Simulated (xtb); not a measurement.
# Geometry relaxation of SnH$_{4}$S (part 1 of 4)

- system: SnH$_{4}$S, SMILES [SH][SnH3]
- method: GFN1-xTB (xtb 6.7.1)

The geometry comes from this level: PBE0-D4/def2-TZVP.

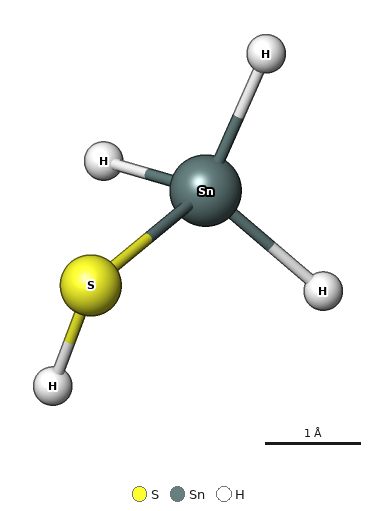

*The starting structure (ball-and-stick view, seen at a tilt). Sticks mark near contacts.*

**The input (input.xyz)**
```
6

S      1.03430000    -0.90530000     1.26170000
Sn    -0.31200000     0.45620000    -0.19440000
H      1.13660000    -1.91210000     0.37850000
H     -1.75060000    -0.37510000    -0.57950000
H      0.56330000     0.80670000    -1.61570000
H     -0.62940000     1.86560000     0.70310000
```

Launch command:
```bash
xtb --gfn 1 --ohess vtight --parallel 1 -- input.xyz > run.log 2> xtb.err
```

**What the program printed**
```
* xtb version 6.7.1
   ID    Z sym.   atoms
    1   16 S      1
    2   50 Sn     2
    3    1 H      3-6

           -------------------------------------------------
          |                Calculation Setup                |
           -------------------------------------------------

          program call               : xtb --gfn 1 --ohess vtight --parallel 1 -- input.xyz
          coordinate file            : input.xyz
          omp threads                :                     1

           -------------------------------------------------
          |                 G F N 1 - x T B                 |
           -------------------------------------------------

      * Hamiltonian:
        H0-scaling (s, p, d)           1.850000    2.250000    2.000000
        zeta-weighting                 0.000000
      * Dispersion:
        s8                             2.400000
        a1                             0.630000
        a2                             5.000000
        s9                             0.000000
      * Repulsion:
        kExp                           1.500000
        rExp                           1.000000
      * Coulomb:
        alpha                          2.000000
        third order                    atomic
        anisotropic                    false
      * Halogen bond correction:
        rad-scale                      1.300000
        damping                        0.440000

          ...................................................
          :                      SETUP                      :
          :.................................................:
          :  # basis functions                  28          :
          :  # atomic orbitals                  26          :
          :  # shells                           14          :
          :  # electrons                        14          :
          :  # halogen bonds                     0          :
          :  max. iterations                   250          :
          :  Hamiltonian                  GFN1-xTB          :
          :  restarted?                      false          :
          :  GBSA solvation                  false          :
          :  PC potential                    false          :
          :  electronic temp.          300.0000000     K    :
          :  accuracy                    1.0000000          :
          :  -> integral cutoff          0.2500000E+02      :
          :  -> integral neglect         0.1000000E-07      :
          :  -> SCF convergence          0.1000000E-05 Eh   :
          :  -> wf. convergence          0.2000000E-04 e    :
          :  Broyden damping             0.4000000          :
          :  net charge                          0          :
          :  unpaired electrons                  0          :
          ...................................................

 iter      E             dE          RMSdq      gap      omega  full diag
   1     -8.3250793 -0.832508E+01  0.198E+00    4.56       0.0  T
   2     -8.3638524 -0.387730E-01  0.149E+00    5.67       1.0  T
   3     -8.3689984 -0.514606E-02  0.697E-01    5.40       1.0  T
   4     -8.3692499 -0.251453E-03  0.754E-02    5.32       1.0  T
   5     -8.3692516 -0.168261E-05  0.856E-03    5.33       4.8  T
   6     -8.3692521 -0.503609E-06  0.405E-04    5.32     100.8  T
   7     -8.3692521  0.584190E-10  0.243E-04    5.32     167.8  T
   8     -8.3692521 -0.168022E-09  0.374E-05    5.32    1091.7  T
   9     -8.3692521 -0.133724E-10  0.978E-07    5.32   41730.9  T

   *** convergence criteria satisfied after 9 iterations ***

         #    Occupation            Energy/Eh            Energy/eV
      -------------------------------------------------------------
         1        2.0000           -0.9192727             -25.0147
         2        2.0000           -0.8318892             -22.6369
         3        2.0000           -0.5135230             -13.9737
         4        2.0000           -0.4772242             -12.9859
         5        2.0000           -0.4712772             -12.8241
         6        2.0000           -0.4413126             -12.0087
         7        2.0000           -0.4014282             -10.9234 (HOMO)
         8                         -0.2057698              -5.5993 (LUMO)
         9                         -0.1614849              -4.3942
        10                         -0.1392948              -3.7904
        11                         -0.1338607              -3.6425
        12                         -0.1266813              -3.4472
       ...                                ...                  ...
        26                          1.1942283              32.4966
      -------------------------------------------------------------
                  HL-Gap            0.1956584 Eh            5.3241 eV
             Fermi-level           -0.3035990 Eh           -8.2613 eV

 SCC (total)                   0 d,  0 h,  0 min,  0.011 sec
 SCC setup                      ...        0 min,  0.000 sec (  1.901%)
 Dispersion                     ...        0 min,  0.000 sec (  0.431%)
 classical contributions        ...        0 min,  0.000 sec (  0.173%)
 integral evaluation            ...        0 min,  0.003 sec ( 24.927%)
 iterations                     ...        0 min,  0.003 sec ( 27.081%)
 molecular gradient             ...        0 min,  0.005 sec ( 43.391%)
 printout                       ...        0 min,  0.000 sec (  1.911%)

         :::::::::::::::::::::::::::::::::::::::::::::::::::::
         ::                     SUMMARY                     ::
         :::::::::::::::::::::::::::::::::::::::::::::::::::::
         :: total energy              -8.347236830927 Eh    ::
         :: gradient norm              0.027626658662 Eh/a0 ::
         :: HOMO-LUMO gap              5.324135828639 eV    ::
         ::.................................................::
         :: SCC energy                -8.369252066002 Eh    ::
         :: -> electrostatic           0.005079173678 Eh    ::
         :: repulsion energy           0.023566018043 Eh    ::
         :: dispersion energy         -0.001550782968 Eh    ::
         :: halogen bond corr.         0.000000000000 Eh    ::
         :: add. restraining           0.000000000000 Eh    ::
         :: total charge              -0.000000000000 e     ::
         :::::::::::::::::::::::::::::::::::::::::::::::::::::

      -----------------------------------------------------------
     |                   =====================                   |
     |                        A N C O P T                        |
     |                   =====================                   |
     |               Approximate Normal Coordinate               |
     |                Rational Function Optimizer                |
      -----------------------------------------------------------
      -----------------------------------------------------------
     |                   =====================                   |
     |                        A N C O P T                        |
     |                   =====================                   |
     |               Approximate Normal Coordinate               |
     |                Rational Function Optimizer                |
      -----------------------------------------------------------

          ...................................................
          :                      SETUP                      :
          :.................................................:
          :   optimization level         verytight          :
          :   max. optcycles                   200          :
          :   ANC micro-cycles                  20          :
          :   degrees of freedom                12          :
          :.................................................:
          :   RF solver                   davidson          :
          :   write xtbopt.log                true          :
          :   linear?                        false          :
          :   energy convergence         0.1000000E-06 Eh   :
          :   grad. convergence          0.2000000E-03 Eh/α :
          :   maxmium RF displ.          1.0000000          :
          :   Hlow (freq-cutoff)         0.1000000E-01      :
          :   Hmax (freq-cutoff)         5.0000000          :
          :   S6 in model hess.         20.0000000          :
          ...................................................

generating ANC from exact Hessian ...
Using Lindh-Hessian (1995)
 Shifting diagonal of input Hessian by    1.0248200550356006E-002
 Lowest  eigenvalues of input Hessian
    0.010000    0.000000    0.000000    0.000000    0.000000    0.000000
    0.000000    0.010718    0.011063    0.011187    0.012348    0.012589
    0.012665    0.063074    0.131982    0.206430    0.211976    0.797409
 Highest eigenvalues
    0.012665    0.063074    0.131982    0.206430    0.211976    0.797409

........................................................................
.............................. CYCLE    1 ..............................
........................................................................

 iter      E             dE          RMSdq      gap      omega  full diag
   1     -8.3692521 -0.836925E+01  0.720E-07    5.32       0.0  T
   2     -8.3692521  0.106581E-13  0.240E-07    5.32  100000.0  T
   3     -8.3692521 -0.106581E-13  0.114E-07    5.32  100000.0  T
     SCC iter.                  ...        0 min,  0.001 sec
     gradient                   ...        0 min,  0.005 sec
 * total energy  :    -8.3472368 Eh     change        0.3552714E-14 Eh
   gradient norm :     0.0276266 Eh/α   predicted     0.0000000E+00 (-100.00%)
   displ. norm   :     0.3818834 α      lambda       -0.7613901E-02
   maximum displ.:     0.2854693 α      in ANC's #8, #5, #7, ...

........................................................................
.............................. CYCLE    2 ..............................
........................................................................

 iter      E             dE          RMSdq      gap      omega  full diag
   1     -8.3772507 -0.837725E+01  0.613E-01    5.63       0.0  T
   2     -8.3800947 -0.284394E-02  0.251E-01    5.91       1.0  T
   3     -8.3804068 -0.312120E-03  0.622E-02    5.84       1.0  T
   4     -8.3804110 -0.422300E-05  0.207E-02    5.84       2.0  T
   5     -8.3804111 -0.548023E-07  0.155E-03    5.84      26.3  T
   6     -8.3804111 -0.718902E-08  0.505E-04    5.84      80.8  T
   7     -8.3804111 -0.738629E-09  0.460E-05    5.84     887.0  T
   8     -8.3804111 -0.157208E-11  0.745E-06    5.84    5478.1  T
     SCC iter.                  ...        0 min,  0.002 sec
     gradient                   ...        0 min,  0.005 sec
 * total energy  :    -8.3457468 Eh     change        0.1490035E-02 Eh
   gradient norm :     0.0596572 Eh/α   predicted    -0.4362140E-02 (-392.75%)
   displ. norm   :     0.1791219 α      lambda       -0.1033255E-01
   maximum displ.:     0.1282317 α      in ANC's #9, #8, #2, ...

........................................................................
.............................. CYCLE    3 ..............................
........................................................................

 iter      E             dE          RMSdq      gap      omega  full diag
   1     -8.3800198 -0.838002E+01  0.551E-01    5.62       0.0  T
   2     -8.3820340 -0.201423E-02  0.258E-01    5.33       1.0  T
   3     -8.3822416 -0.207627E-03  0.864E-02    5.39       1.0  T
   4     -8.3822454 -0.374952E-05  0.142E-02    5.39       2.9  T
   5     -8.3822455 -0.982993E-07  0.257E-03    5.39      15.9  T
   6     -8.3822455 -0.161661E-07  0.246E-04    5.39     166.3  T
   7     -8.3822455 -0.355465E-09  0.177E-05    5.39    2300.2  T
   8     -8.3822455 -0.575540E-12  0.557E-06    5.39    7334.4  T
     SCC iter.                  ...        0 min,  0.002 sec
     gradient                   ...        0 min,  0.005 sec
 * total energy  :    -8.3490656 Eh     change       -0.3318781E-02 Eh
   gradient norm :     0.0185658 Eh/α   predicted    -0.5332030E-02 (  60.66%)
   displ. norm   :     0.2131961 α      lambda       -0.2048105E-02
   maximum displ.:     0.1514159 α      in ANC's #5, #9, #7, ...

........................................................................
.............................. CYCLE    4 ..............................
........................................................................

 iter      E             dE          RMSdq      gap      omega  full diag
   1     -8.3782855 -0.837829E+01  0.137E-01    5.63       0.0  T
   2     -8.3782979 -0.124269E-04  0.623E-02    5.61       1.0  T
   3     -8.3782981 -0.214642E-06  0.319E-02    5.62       1.3  T
   4     -8.3782991 -0.959904E-06  0.242E-03    5.61      16.9  T
   5     -8.3782991 -0.728886E-08  0.111E-04    5.61     366.6  T
   6     -8.3782991 -0.171383E-10  0.385E-05    5.61    1061.0  T
     SCC iter.                  ...        0 min,  0.002 sec
     gradient                   ...        0 min,  0.005 sec
 * total energy  :    -8.3495440 Eh     change       -0.4784394E-03 Eh
   gradient norm :     0.0067207 Eh/α   predicted    -0.1070599E-02 ( 123.77%)
   displ. norm   :     0.1443321 α      lambda       -0.6449415E-03
   maximum displ.:     0.1161744 α      in ANC's #5, #7, #4, ...

........................................................................
.............................. CYCLE    5 ..............................
........................................................................

 iter      E             dE          RMSdq      gap      omega  full diag
   1     -8.3790209 -0.837902E+01  0.166E-01    5.35       0.0  T
   2     -8.3791959 -0.174960E-03  0.574E-02    5.44       1.0  T
   3     -8.3792159 -0.199468E-04  0.118E-02    5.42       3.5  T
   4     -8.3792161 -0.236264E-06  0.458E-03    5.42       8.9  T
   5     -8.3792161 -0.937827E-08  0.746E-04    5.42      54.7  T
   6     -8.3792161 -0.542467E-09  0.667E-05    5.42     612.2  T
   7     -8.3792161 -0.152429E-10  0.259E-06    5.42   15756.6  T
     SCC iter.                  ...        0 min,  0.002 sec
     gradient                   ...        0 min,  0.005 sec
 * total energy  :    -8.3496625 Eh     change       -0.1185241E-03 Eh
   gradient norm :     0.0056882 Eh/α   predicted    -0.3291884E-03 ( 177.74%)
   displ. norm   :     0.1114429 α      lambda       -0.5142109E-03
   maximum displ.:     0.0771479 α      in ANC's #4, #7, #8, ...

........................................................................
.............................. CYCLE    6 ..............................
........................................................................
```

Run time: the xtb run behind this (6 atoms in its input) took 0.55 s (wall time) on one thread of Intel Xeon Platinum 8259CL (Skylake/Cascade Lake). The host was shared, so the time is rough.
